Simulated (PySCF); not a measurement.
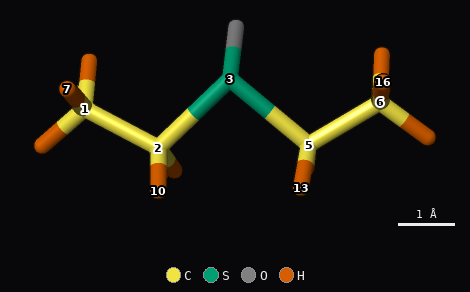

Figure 1. The structure as given in the input (stick view, seen at a tilt; atoms are numbered from 1 in the order of the input). Bond lengths as drawn: C–C 1.52 Å, C–H 1.09 Å, C–S 1.86 Å and O–S 1.46 Å.

C₄H₁₀OS: NMR shielding calculation

- system: C₄H₁₀OS (diethyl sulfoxide), SMILES CCS(=O)CC
- method: GIAO PBE0/pcSseg-1 NMR shielding, non-relativistic, gas phase (PySCF 2.14.0)

The geometry comes from this level: GFN2-xTB, NEB image 0 of 0 to 8. It belongs to a series of runs on one base structure; here: NEB image 0 of 0 to 8. Figures and captions count atoms from 1; the log counts them from 0 in places.

## Output
```
coarse grid: 13256 points
cycle   1  E = -631.1435996702  dE =  7.565e-01  |g| = 8.974e-01  |ddm| = 3.522e+00
cycle   2  E = -630.4350281640  dE =  7.086e-01  |g| = 2.041e+00  |ddm| = 3.499e+00
cycle   3  E = -631.2903870131  dE = -8.554e-01  |g| = 2.376e-01  |ddm| = 2.973e+00
cycle   4  E = -631.3023332681  dE = -1.195e-02  |g| = 1.011e-01  |ddm| = 3.084e-01
cycle   5  E = -631.3047892687  dE = -2.456e-03  |g| = 1.590e-02  |ddm| = 1.008e-01
cycle   6  E = -631.3048461095  dE = -5.684e-05  |g| = 5.323e-03  |ddm| = 2.135e-02
cycle   7  E = -631.3048528463  dE = -6.737e-06  |g| = 9.171e-04  |ddm| = 6.402e-03
final grid: 121512 points
cycle   8  E = -631.3536817646  dE = -2.551e-05  |g| = 1.198e-02  |ddm| = 2.677e-02
cycle   9  E = -631.3536340240  dE =  4.774e-05  |g| = 1.911e-02  |ddm| = 2.712e-02
cycle  10  E = -631.3537124995  dE = -7.848e-05  |g| = 3.355e-03  |ddm| = 1.974e-02
cycle  11  E = -631.3537147320  dE = -2.233e-06  |g| = 2.038e-04  |ddm| = 2.858e-03
cycle  12  E = -631.3537147421  dE = -1.009e-08  |g| = 1.045e-04  |ddm| = 4.204e-04
cycle  13  E = -631.3537147447  dE = -2.610e-09  |g| = 2.175e-05  |ddm| = 1.195e-04
cycle  14  E = -631.3537147448  dE = -1.055e-10  |g| = 3.955e-06  |ddm| = 2.473e-05
```

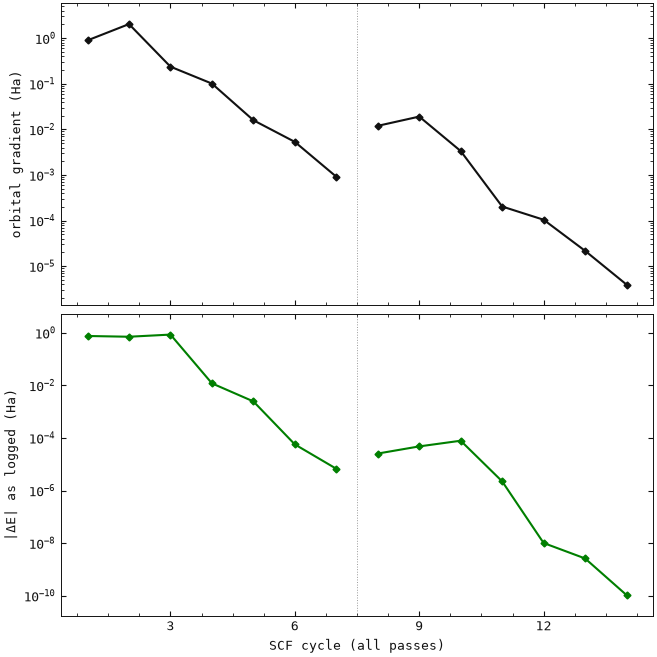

Figure 2. Convergence of the self-consistent field: orbital gradient and size of the energy change against the SCF cycle. The dotted line marks the change from a coarse to the final integration grid. The first 7 cycles use a coarse grid, the final grid takes over at cycle 8, and the field converges after 14 cycles in all.

```
converged SCF energy = -631.3537147448

GIAO shielding tensors (ppm)
atom      isotropic    diamagn.    paramagn.     s11        s22        s33       span
  0 C      176.652     246.050     -69.398    164.025    178.190    187.741     23.717
  1 C      129.361     256.285    -126.924    107.756    110.189    170.138     62.382
  2 S      174.065    1055.565    -881.500     16.539    116.209    389.447    372.908
  3 O      308.596     398.478     -89.883     73.895    386.555    465.338    391.443
  4 C      129.332     256.268    -126.935    107.669    110.216    170.112     62.443
  5 C      176.661     246.107     -69.446    164.010    178.230    187.744     23.734
  6 H       30.612      28.844       1.769     26.182     28.367     37.288     11.107
  7 H       30.303      27.424       2.878     25.496     27.505     37.907     12.411
  8 H       29.832      29.187       0.645     24.968     29.590     34.936      9.968
  9 H       29.534      33.500      -3.965     24.981     29.921     33.700      8.719
 10 H       29.301      33.961      -4.660     24.788     30.293     32.821      8.033
 11 H       29.303      33.956      -4.653     24.797     30.289     32.821      8.024
 12 H       29.534      33.501      -3.967     24.982     29.922     33.697      8.715
 13 H       30.300      27.464       2.836     25.496     27.496     37.909     12.413
 14 H       29.832      29.219       0.613     24.967     29.596     34.933      9.966
 15 H       30.620      28.890       1.730     26.188     28.380     37.292     11.104
```

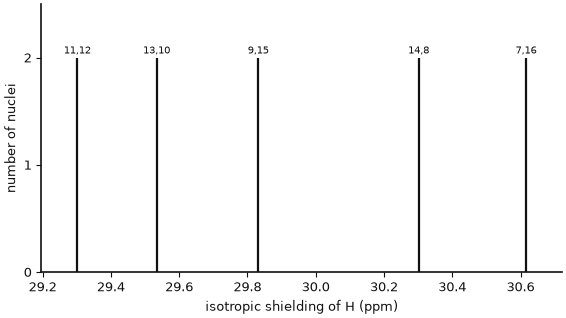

Figure 3. Isotropic shieldings of the hydrogen nuclei in this fixed geometry, labelled by atom number; shielding grows to the right, so chemical shift grows to the left. The least shielded is H11 (29.3 ppm), the most shielded H16 (30.6 ppm).

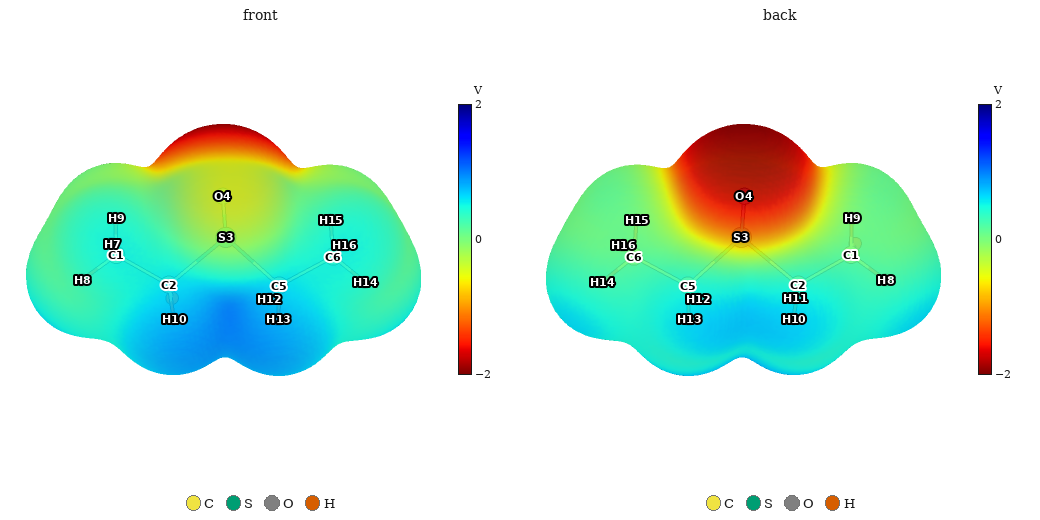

Figure 4. The molecular electrostatic potential painted on the density surface at 0.001 e/bohr³, seen face on and from behind; red is negative and blue positive. Its dipole moment is 3.59 D.

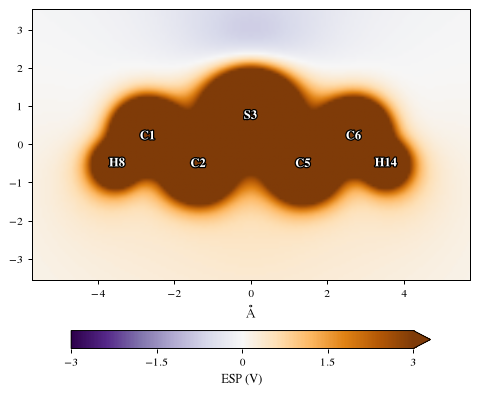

Figure 5. Molecular electrostatic potential on the plane of atoms C2, S3 and C5. Atoms in the plane: C, S and H.

This output came from the following input.

## Input
```
{"job": {"kind": "nmr", "xc": "PBE0", "basis": "pcSseg-1", "pop": false}, "charge": 0, "multiplicity": 1}
C      2.588700     0.183900    -0.828000
C      1.394100    -0.422500    -0.119800
S     -0.150500     0.427600    -0.719600
O     -0.057600     1.806800    -0.239600
C     -1.284400    -0.448400     0.470300
C     -2.676700     0.133100     0.329200
H      2.547900    -0.022100    -1.895400
H      3.519000    -0.216400    -0.430000
H      2.584600     1.262200    -0.683600
H      1.282300    -1.481300    -0.343600
H      1.459800    -0.270200     0.956000
H     -0.895500    -0.292200     1.474800
H     -1.256400    -1.505700     0.215100
H     -3.348900    -0.280900     1.078200
H     -2.632100     1.212300     0.459800
H     -3.081800    -0.077200    -0.658000
```

The first line tells a small driver script what to run in PySCF; the rest is the geometry in Å.

Run as:
```bash
OMP_NUM_THREADS=1 python <driver script> task.json out
```

## Key numbers

```json
{"quantity": "outcome", "value": "converged"}
{"quantity": "total energy", "value": "−631.353715 hartree"}
{"quantity": "HOMO", "value": "−6.52 eV"}
{"quantity": "LUMO", "value": "0.78 eV"}
{"quantity": "dipole moment", "value": "3.59 D"}
{"quantity": "isotropic shielding, C", "value": "129.3 to 176.7 ppm"}
{"quantity": "isotropic shielding, S", "value": "174.1 ppm"}
{"quantity": "isotropic shielding, O", "value": "308.6 ppm"}
{"quantity": "isotropic shielding, H", "value": "29.3 to 30.6 ppm"}
{"quantity": "hardware", "value": "1 CPU thread, shared host"}
{"quantity": "wall time", "value": "66 s"}
{"quantity": "peak memory", "value": "0.73 GiB"}
```

Hardware used: one thread of Intel Xeon at 2.5 GHz. The machine was shared with other jobs.
